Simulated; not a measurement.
# Band structure of GaSe

A single layer of GaSe with a hexagonal cell, 4.8 Å from its lowest to its highest nuclei, a = 3.817 Å in the plane. The bands below were computed with PBE (a plane-wave cutoff of 420 eV and 12 × 12 × 1 k-points). Dots are the computed points. Zero is the top of the valence band.

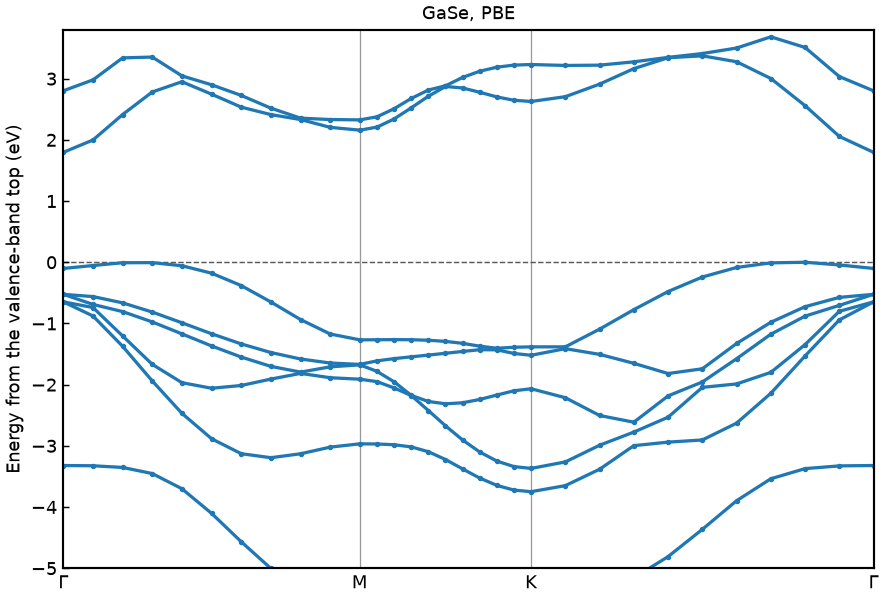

On the lines shown, the highest filled state is between Γ and K (about 20 % of the way from Γ), the lowest empty one at Γ. That makes an indirect gap of 1.80 eV. Vertical transitions start at 1.90 eV, at Γ. Another maximum, between Γ and M (about 30 % of the way from Γ), lies only 6 meV lower. PBE as a rule gives too small a gap, so the measured one is probably larger. The run leaves out spin–orbit coupling, which splits some of these bands by up to a few tenths of an eV.

The run (SCF and bands, PBE, GaSe, 4 atoms, k-mesh 12×12×1, cutoff 420 eV) took 12 s on 1 × NVIDIA H100 80GB HBM3 (shared by up to 6 runs) with 2 threads of AMD EPYC 7R13 (Zen 3), shared host.
